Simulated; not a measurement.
# Molecular dynamics of ZrH$_{6}$O$_{4}$ (part 1 of 3)

The run: molecular dynamics of ZrH$_{6}$O$_{4}$. Method and program: RKS PBE-D4/def2-SVP.

It belongs to a series of runs on one base structure; here: dynamics from the highest image of the converged band.

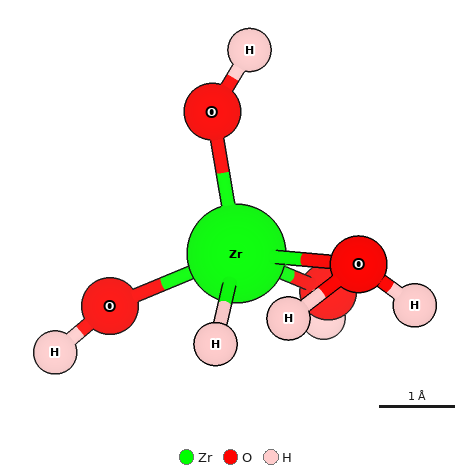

Figure 1. The starting structure (ball-and-stick view, seen at a tilt). Sticks mark near contacts. Bond lengths as drawn: H–O 0.97 to 1.24 Å, H–Zr 2.08 Å and O–Zr 1.94 to 2.21 Å.

Input file:
```yaml
crystal:
  periodic: [false, false, false]
  atoms:
    - { symbol: Zr, position_ang: [0.036974, 0.107086, 0.040488] }
    - { symbol: O, position_ang: [0.824483, 0.016304, 2.103296] }
    - { symbol: H, position_ang: [0.264591, -0.468644, 2.740382] }
    - { symbol: O, position_ang: [1.717081, -0.249878, -0.876717] }
    - { symbol: H, position_ang: [2.413754, -0.924946, -0.877632] }
    - { symbol: O, position_ang: [-1.004818, 1.105883, -1.259843] }
    - { symbol: H, position_ang: [-1.551286, 1.859366, -1.524233] }
    - { symbol: O, position_ang: [-1.078208, -1.460703, 0.399653] }
    - { symbol: H, position_ang: [-1.865649, -1.877487, 0.015649] }
    - { symbol: H, position_ang: [-0.105887, 1.819617, 1.216757] }
    - { symbol: H, position_ang: [0.323662, 1.123703, 1.875099] }
basis:
  gaussian: { orbitals: def2-SVP }
hamiltonian:
  xc: pbe
  dispersion: d4
md:
  timestep: 0.5
  n_steps: 200
  ensemble: nve
  temperature: 100.0
  initial_velocities: maxwell_boltzmann
  seed: 3634
```

Command:
```bash
dft run input.yaml --threads 4 --pin off --max-ram 5120MiB --backend cpu --events-out ev --progress --plain --runs-dir out
```

Log:
```
Engine: dft, x86_64-unknown-linux-gnu
Functional definition: PBE
  parameter kappa = 0.804
  parameter beta = 0.06672455060314922
  exchange = pbe_x(kappa = kappa, mu = beta*pi^2/3)
  correlation = pbe_c(beta = beta)
1198 factors; their error is unknown
mean field evaluation 1: about -9535.0381 eV, gradient 1.1e2 eV
mean field evaluation 2: about -9319.8504 eV, gradient 3.2e2 eV
mean field evaluation 4: about -9554.5242 eV, gradient 3.3e1 eV
mean field evaluation 8: about -9556.7422 eV, gradient 6.5e-1 eV
mean field evaluation 16: about -9556.7169 eV, gradient 7.6e-4 eV
mean field -9556.71693276 eV, -351.2028695034 hartree, gradient 3.1e-5 eV, S^2 0.000000; 0 other end points of the search recorded, 0 dependent functions left out
the calculation of the forces begins
reference -9556.71702242 eV, -351.2028727983 hartree; 25, 25 occupied and 92, 92 virtual orbitals, 1198 factors
md step     0: t =     0.00 fs  T =   100.0 K  F+E_penalty+E_count = -9556.92600507 eV  E_kin = 0.116334 eV  conserved = -9556.80967108 eV  (30 SCF iters)
these checks for a lower state are left out or cut short: starts, cluster_reference, orbital_swaps, neighbouring_geometries, increment
1198 factors; their error is unknown
mean field -9556.71242888 eV, -351.2027039890 hartree, gradient 1.6e-5 eV, S^2 0.000000; 0 other end points of the search recorded, 0 dependent functions left out
the calculation of the forces begins
reference -9556.71251860 eV, -351.2027072862 hartree; 25, 25 occupied and 92, 92 virtual orbitals, 1198 factors
md step     1: t =     0.50 fs  T =    96.3 K  F+E_penalty+E_count = -9556.92157707 eV  E_kin = 0.112023 eV  conserved = -9556.80955433 eV  (31 SCF iters, 3 dispersion substeps)
[... from here on the SCF iterations and repeated set-up lines of each step are left out, up to the last step ...]
md step     2: t =     1.00 fs  T =    86.7 K  F+E_penalty+E_count = -9556.91012198 eV  E_kin = 0.100907 eV  conserved = -9556.80921521 eV  (31 SCF iters, 3 dispersion substeps)
md step     3: t =     1.50 fs  T =    75.7 K  F+E_penalty+E_count = -9556.89690857 eV  E_kin = 0.088086 eV  conserved = -9556.80882279 eV  (31 SCF iters, 3 dispersion substeps)
md step     4: t =     2.00 fs  T =    68.2 K  F+E_penalty+E_count = -9556.88795807 eV  E_kin = 0.079357 eV  conserved = -9556.80860099 eV  (31 SCF iters, 3 dispersion substeps)
md step     5: t =     2.50 fs  T =    67.0 K  F+E_penalty+E_count = -9556.88666251 eV  E_kin = 0.077984 eV  conserved = -9556.80867895 eV  (31 SCF iters, 3 dispersion substeps)
md step     6: t =     3.00 fs  T =    71.2 K  F+E_penalty+E_count = -9556.89184840 eV  E_kin = 0.082852 eV  conserved = -9556.80899673 eV  (31 SCF iters, 3 dispersion substeps)
md step     7: t =     3.50 fs  T =    76.8 K  F+E_penalty+E_count = -9556.89866704 eV  E_kin = 0.089315 eV  conserved = -9556.80935225 eV  (31 SCF iters, 3 dispersion substeps)
md step     8: t =     4.00 fs  T =    79.2 K  F+E_penalty+E_count = -9556.90163085 eV  E_kin = 0.092086 eV  conserved = -9556.80954484 eV  (31 SCF iters, 3 dispersion substeps)
md step     9: t =     4.50 fs  T =    75.8 K  F+E_penalty+E_count = -9556.89768694 eV  E_kin = 0.088196 eV  conserved = -9556.80949069 eV  (31 SCF iters, 3 dispersion substeps)
md step    10: t =     5.00 fs  T =    67.3 K  F+E_penalty+E_count = -9556.88757216 eV  E_kin = 0.078332 eV  conserved = -9556.80924015 eV  (31 SCF iters, 3 dispersion substeps)
md step    11: t =     5.50 fs  T =    56.9 K  F+E_penalty+E_count = -9556.87510974 eV  E_kin = 0.066188 eV  conserved = -9556.80892168 eV  (31 SCF iters, 3 dispersion substeps)
md step    12: t =     6.00 fs  T =    48.6 K  F+E_penalty+E_count = -9556.86523963 eV  E_kin = 0.056567 eV  conserved = -9556.80867259 eV  (31 SCF iters, 3 dispersion substeps)
md step    13: t =     6.50 fs  T =    45.8 K  F+E_penalty+E_count = -9556.86185651 eV  E_kin = 0.053267 eV  conserved = -9556.80858935 eV  (31 SCF iters, 3 dispersion substeps)
md step    14: t =     7.00 fs  T =    49.5 K  F+E_penalty+E_count = -9556.86626272 eV  E_kin = 0.057559 eV  conserved = -9556.80870401 eV  (31 SCF iters, 3 dispersion substeps)
md step    15: t =     7.50 fs  T =    58.2 K  F+E_penalty+E_count = -9556.87665356 eV  E_kin = 0.067676 eV  conserved = -9556.80897734 eV  (31 SCF iters, 3 dispersion substeps)
md step    16: t =     8.00 fs  T =    68.3 K  F+E_penalty+E_count = -9556.88875280 eV  E_kin = 0.079446 eV  conserved = -9556.80930652 eV  (31 SCF iters, 3 dispersion substeps)
md step    17: t =     8.50 fs  T =    75.6 K  F+E_penalty+E_count = -9556.89745670 eV  E_kin = 0.087904 eV  conserved = -9556.80955240 eV  (31 SCF iters, 3 dispersion substeps)
md step    18: t =     9.00 fs  T =    76.9 K  F+E_penalty+E_count = -9556.89902308 eV  E_kin = 0.089432 eV  conserved = -9556.80959148 eV  (31 SCF iters, 3 dispersion substeps)
md step    19: t =     9.50 fs  T =    71.8 K  F+E_penalty+E_count = -9556.89295730 eV  E_kin = 0.083572 eV  conserved = -9556.80938550 eV  (31 SCF iters, 3 dispersion substeps)
md step    20: t =    10.00 fs  T =    63.2 K  F+E_penalty+E_count = -9556.88253171 eV  E_kin = 0.073502 eV  conserved = -9556.80902959 eV  (31 SCF iters, 3 dispersion substeps)
md step    21: t =    10.50 fs  T =    55.5 K  F+E_penalty+E_count = -9556.87326623 eV  E_kin = 0.064544 eV  conserved = -9556.80872270 eV  (31 SCF iters, 3 dispersion substeps)
md step    22: t =    11.00 fs  T =    52.6 K  F+E_penalty+E_count = -9556.86987726 eV  E_kin = 0.061227 eV  conserved = -9556.80865069 eV  (31 SCF iters, 3 dispersion substeps)
md step    23: t =    11.50 fs  T =    55.5 K  F+E_penalty+E_count = -9556.87347787 eV  E_kin = 0.064622 eV  conserved = -9556.80885557 eV  (31 SCF iters, 3 dispersion substeps)
md step    24: t =    12.00 fs  T =    61.7 K  F+E_penalty+E_count = -9556.88094443 eV  E_kin = 0.071738 eV  conserved = -9556.80920595 eV  (31 SCF iters, 3 dispersion substeps)
md step    25: t =    12.50 fs  T =    66.5 K  F+E_penalty+E_count = -9556.88688430 eV  E_kin = 0.077390 eV  conserved = -9556.80949405 eV  (31 SCF iters, 3 dispersion substeps)
md step    26: t =    13.00 fs  T =    66.4 K  F+E_penalty+E_count = -9556.88678832 eV  E_kin = 0.077218 eV  conserved = -9556.80957067 eV  (31 SCF iters, 3 dispersion substeps)
md step    27: t =    13.50 fs  T =    60.1 K  F+E_penalty+E_count = -9556.87935590 eV  E_kin = 0.069941 eV  conserved = -9556.80941536 eV  (31 SCF iters, 3 dispersion substeps)
md step    28: t =    14.00 fs  T =    49.7 K  F+E_penalty+E_count = -9556.86688403 eV  E_kin = 0.057766 eV  conserved = -9556.80911805 eV  (31 SCF iters, 3 dispersion substeps)
md step    29: t =    14.50 fs  T =    38.8 K  F+E_penalty+E_count = -9556.85393005 eV  E_kin = 0.045115 eV  conserved = -9556.80881500 eV  (31 SCF iters, 3 dispersion substeps)
md step    30: t =    15.00 fs  T =    31.4 K  F+E_penalty+E_count = -9556.84519754 eV  E_kin = 0.036570 eV  conserved = -9556.80862760 eV  (31 SCF iters, 3 dispersion substeps)
md step    31: t =    15.50 fs  T =    30.1 K  F+E_penalty+E_count = -9556.84361282 eV  E_kin = 0.034989 eV  conserved = -9556.80862406 eV  (31 SCF iters, 3 dispersion substeps)
md step    32: t =    16.00 fs  T =    34.7 K  F+E_penalty+E_count = -9556.84922917 eV  E_kin = 0.040425 eV  conserved = -9556.80880376 eV  (32 SCF iters, 3 dispersion substeps)
md step    33: t =    16.50 fs  T =    43.1 K  F+E_penalty+E_count = -9556.85924035 eV  E_kin = 0.050143 eV  conserved = -9556.80909695 eV  (31 SCF iters, 3 dispersion substeps)
md step    34: t =    17.00 fs  T =    51.3 K  F+E_penalty+E_count = -9556.86909905 eV  E_kin = 0.059717 eV  conserved = -9556.80938205 eV  (31 SCF iters, 3 dispersion substeps)
md step    35: t =    17.50 fs  T =    55.8 K  F+E_penalty+E_count = -9556.87443888 eV  E_kin = 0.064913 eV  conserved = -9556.80952598 eV  (31 SCF iters, 3 dispersion substeps)
md step    36: t =    18.00 fs  T =    54.8 K  F+E_penalty+E_count = -9556.87313865 eV  E_kin = 0.063693 eV  conserved = -9556.80944522 eV  (32 SCF iters, 3 dispersion substeps)
md step    37: t =    18.50 fs  T =    49.3 K  F+E_penalty+E_count = -9556.86656253 eV  E_kin = 0.057397 eV  conserved = -9556.80916591 eV  (31 SCF iters, 3 dispersion substeps)
md step    38: t =    19.00 fs  T =    43.2 K  F+E_penalty+E_count = -9556.85909080 eV  E_kin = 0.050257 eV  conserved = -9556.80883411 eV  (31 SCF iters, 3 dispersion substeps)
md step    39: t =    19.50 fs  T =    40.6 K  F+E_penalty+E_count = -9556.85584795 eV  E_kin = 0.047206 eV  conserved = -9556.80864232 eV  (32 SCF iters, 3 dispersion substeps)
md step    40: t =    20.00 fs  T =    43.9 K  F+E_penalty+E_count = -9556.85977407 eV  E_kin = 0.051068 eV  conserved = -9556.80870605 eV  (31 SCF iters, 3 dispersion substeps)
md step    41: t =    20.50 fs  T =    52.3 K  F+E_penalty+E_count = -9556.86988237 eV  E_kin = 0.060898 eV  conserved = -9556.80898436 eV  (32 SCF iters, 3 dispersion substeps)
md step    42: t =    21.00 fs  T =    62.4 K  F+E_penalty+E_count = -9556.88186774 eV  E_kin = 0.072555 eV  conserved = -9556.80931309 eV  (31 SCF iters, 3 dispersion substeps)
md step    43: t =    21.50 fs  T =    69.7 K  F+E_penalty+E_count = -9556.89059370 eV  E_kin = 0.081078 eV  conserved = -9556.80951609 eV  (31 SCF iters, 3 dispersion substeps)
md step    44: t =    22.00 fs  T =    71.6 K  F+E_penalty+E_count = -9556.89280368 eV  E_kin = 0.083298 eV  conserved = -9556.80950543 eV  (32 SCF iters, 3 dispersion substeps)
md step    45: t =    22.50 fs  T =    68.1 K  F+E_penalty+E_count = -9556.88852906 eV  E_kin = 0.079220 eV  conserved = -9556.80930939 eV  (32 SCF iters, 3 dispersion substeps)
md step    46: t =    23.00 fs  T =    61.6 K  F+E_penalty+E_count = -9556.88071515 eV  E_kin = 0.071680 eV  conserved = -9556.80903511 eV  (32 SCF iters, 3 dispersion substeps)
md step    47: t =    23.50 fs  T =    55.7 K  F+E_penalty+E_count = -9556.87358863 eV  E_kin = 0.064780 eV  conserved = -9556.80880870 eV  (32 SCF iters, 3 dispersion substeps)
md step    48: t =    24.00 fs  T =    53.3 K  F+E_penalty+E_count = -9556.87069030 eV  E_kin = 0.061966 eV  conserved = -9556.80872386 eV  (32 SCF iters, 3 dispersion substeps)
md step    49: t =    24.50 fs  T =    55.5 K  F+E_penalty+E_count = -9556.87338390 eV  E_kin = 0.064570 eV  conserved = -9556.80881429 eV  (32 SCF iters, 3 dispersion substeps)
md step    50: t =    25.00 fs  T =    61.3 K  F+E_penalty+E_count = -9556.88031803 eV  E_kin = 0.071274 eV  conserved = -9556.80904409 eV  (32 SCF iters, 3 dispersion substeps)
md step    51: t =    25.50 fs  T =    67.6 K  F+E_penalty+E_count = -9556.88799717 eV  E_kin = 0.078680 eV  conserved = -9556.80931717 eV  (32 SCF iters, 3 dispersion substeps)
md step    52: t =    26.00 fs  T =    71.2 K  F+E_penalty+E_count = -9556.89230318 eV  E_kin = 0.082797 eV  conserved = -9556.80950662 eV  (32 SCF iters, 3 dispersion substeps)
md step    53: t =    26.50 fs  T =    69.6 K  F+E_penalty+E_count = -9556.89046808 eV  E_kin = 0.080960 eV  conserved = -9556.80950793 eV  (32 SCF iters, 3 dispersion substeps)
md step    54: t =    27.00 fs  T =    63.1 K  F+E_penalty+E_count = -9556.88265788 eV  E_kin = 0.073358 eV  conserved = -9556.80929950 eV  (34 SCF iters, 3 dispersion substeps)
md step    55: t =    27.50 fs  T =    54.4 K  F+E_penalty+E_count = -9556.87224535 eV  E_kin = 0.063271 eV  conserved = -9556.80897419 eV  (34 SCF iters, 3 dispersion substeps)
md step    56: t =    28.00 fs  T =    47.8 K  F+E_penalty+E_count = -9556.86433980 eV  E_kin = 0.055638 eV  conserved = -9556.80870183 eV  (33 SCF iters, 3 dispersion substeps)
md step    57: t =    28.50 fs  T =    46.9 K  F+E_penalty+E_count = -9556.86317985 eV  E_kin = 0.054549 eV  conserved = -9556.80863083 eV  (33 SCF iters, 3 dispersion substeps)
md step    58: t =    29.00 fs  T =    52.5 K  F+E_penalty+E_count = -9556.86987653 eV  E_kin = 0.061081 eV  conserved = -9556.80879597 eV  (34 SCF iters, 3 dispersion substeps)
md step    59: t =    29.50 fs  T =    62.6 K  F+E_penalty+E_count = -9556.88188036 eV  E_kin = 0.072778 eV  conserved = -9556.80910235 eV  (34 SCF iters, 3 dispersion substeps)
md step    60: t =    30.00 fs  T =    73.1 K  F+E_penalty+E_count = -9556.89442225 eV  E_kin = 0.085032 eV  conserved = -9556.80939039 eV  (34 SCF iters, 3 dispersion substeps)
md step    61: t =    30.50 fs  T =    80.3 K  F+E_penalty+E_count = -9556.90296381 eV  E_kin = 0.093436 eV  conserved = -9556.80952770 eV  (34 SCF iters, 3 dispersion substeps)
md step    62: t =    31.00 fs  T =    82.3 K  F+E_penalty+E_count = -9556.90526054 eV  E_kin = 0.095790 eV  conserved = -9556.80947077 eV  (33 SCF iters, 3 dispersion substeps)
md step    63: t =    31.50 fs  T =    79.8 K  F+E_penalty+E_count = -9556.90208486 eV  E_kin = 0.092817 eV  conserved = -9556.80926823 eV  (32 SCF iters, 3 dispersion substeps)
md step    64: t =    32.00 fs  T =    75.2 K  F+E_penalty+E_count = -9556.89650517 eV  E_kin = 0.087481 eV  conserved = -9556.80902427 eV  (32 SCF iters, 3 dispersion substeps)
md step    65: t =    32.50 fs  T =    71.7 K  F+E_penalty+E_count = -9556.89227655 eV  E_kin = 0.083429 eV  conserved = -9556.80884747 eV  (32 SCF iters, 3 dispersion substeps)
md step    66: t =    33.00 fs  T =    71.6 K  F+E_penalty+E_count = -9556.89214003 eV  E_kin = 0.083332 eV  conserved = -9556.80880828 eV  (33 SCF iters, 3 dispersion substeps)
md step    67: t =    33.50 fs  T =    75.5 K  F+E_penalty+E_count = -9556.89670500 eV  E_kin = 0.087788 eV  conserved = -9556.80891723 eV  (34 SCF iters, 3 dispersion substeps)
md step    68: t =    34.00 fs  T =    81.8 K  F+E_penalty+E_count = -9556.90428979 eV  E_kin = 0.095169 eV  conserved = -9556.80912045 eV  (33 SCF iters, 3 dispersion substeps)
md step    69: t =    34.50 fs  T =    88.1 K  F+E_penalty+E_count = -9556.91177072 eV  E_kin = 0.102451 eV  conserved = -9556.80931950 eV  (33 SCF iters, 3 dispersion substeps)
md step    70: t =    35.00 fs  T =    91.7 K  F+E_penalty+E_count = -9556.91612226 eV  E_kin = 0.106710 eV  conserved = -9556.80941180 eV  (34 SCF iters, 3 dispersion substeps)
md step    71: t =    35.50 fs  T =    91.7 K  F+E_penalty+E_count = -9556.91598911 eV  E_kin = 0.106643 eV  conserved = -9556.80934611 eV  (34 SCF iters, 3 dispersion substeps)
md step    72: t =    36.00 fs  T =    88.8 K  F+E_penalty+E_count = -9556.91244766 eV  E_kin = 0.103288 eV  conserved = -9556.80916012 eV  (34 SCF iters, 3 dispersion substeps)
md step    73: t =    36.50 fs  T =    85.5 K  F+E_penalty+E_count = -9556.90840461 eV  E_kin = 0.099438 eV  conserved = -9556.80896623 eV  (33 SCF iters, 3 dispersion substeps)
md step    74: t =    37.00 fs  T =    84.2 K  F+E_penalty+E_count = -9556.90688001 eV  E_kin = 0.097999 eV  conserved = -9556.80888073 eV  (33 SCF iters, 3 dispersion substeps)
md step    75: t =    37.50 fs  T =    86.2 K  F+E_penalty+E_count = -9556.90923805 eV  E_kin = 0.100290 eV  conserved = -9556.80894808 eV  (32 SCF iters, 3 dispersion substeps)
md step    76: t =    38.00 fs  T =    90.6 K  F+E_penalty+E_count = -9556.91449425 eV  E_kin = 0.105375 eV  conserved = -9556.80911931 eV  (34 SCF iters, 3 dispersion substeps)
md step    77: t =    38.50 fs  T =    95.2 K  F+E_penalty+E_count = -9556.92004155 eV  E_kin = 0.110751 eV  conserved = -9556.80929089 eV  (33 SCF iters, 3 dispersion substeps)
md step    78: t =    39.00 fs  T =    97.9 K  F+E_penalty+E_count = -9556.92323251 eV  E_kin = 0.113867 eV  conserved = -9556.80936588 eV  (32 SCF iters, 3 dispersion substeps)
md step    79: t =    39.50 fs  T =    97.6 K  F+E_penalty+E_count = -9556.92288327 eV  E_kin = 0.113581 eV  conserved = -9556.80930219 eV  (33 SCF iters, 3 dispersion substeps)
md step    80: t =    40.00 fs  T =    95.3 K  F+E_penalty+E_count = -9556.91994149 eV  E_kin = 0.110812 eV  conserved = -9556.80912974 eV  (31 SCF iters, 3 dispersion substeps)
md step    81: t =    40.50 fs  T =    92.9 K  F+E_penalty+E_count = -9556.91703680 eV  E_kin = 0.108104 eV  conserved = -9556.80893276 eV  (31 SCF iters, 3 dispersion substeps)
md step    82: t =    41.00 fs  T =    93.2 K  F+E_penalty+E_count = -9556.91718486 eV  E_kin = 0.108377 eV  conserved = -9556.80880743 eV  (33 SCF iters, 3 dispersion substeps)
md step    83: t =    41.50 fs  T =    97.6 K  F+E_penalty+E_count = -9556.92230040 eV  E_kin = 0.113484 eV  conserved = -9556.80881613 eV  (32 SCF iters, 3 dispersion substeps)
md step    84: t =    42.00 fs  T =   105.9 K  F+E_penalty+E_count = -9556.93221210 eV  E_kin = 0.123248 eV  conserved = -9556.80896378 eV  (32 SCF iters, 3 dispersion substeps)
md step    85: t =    42.50 fs  T =   116.4 K  F+E_penalty+E_count = -9556.94458523 eV  E_kin = 0.135390 eV  conserved = -9556.80919496 eV  (32 SCF iters, 3 dispersion substeps)
md step    86: t =    43.00 fs  T =   125.8 K  F+E_penalty+E_count = -9556.95579501 eV  E_kin = 0.146382 eV  conserved = -9556.80941295 eV  (32 SCF iters, 3 dispersion substeps)
md step    87: t =    43.50 fs  T =   131.5 K  F+E_penalty+E_count = -9556.96244555 eV  E_kin = 0.152929 eV  conserved = -9556.80951671 eV  (32 SCF iters, 3 dispersion substeps)
```

Time and hardware: the PBE-D4/def2-SVP dynamics run behind this (11 atoms in its input) needed 2.6 min of wall time on 4 threads of Intel Xeon Platinum 8581C (Emerald Rapids), with a peak memory of 0.19 GiB. The host was shared, so the time is rough. The program was a development build.
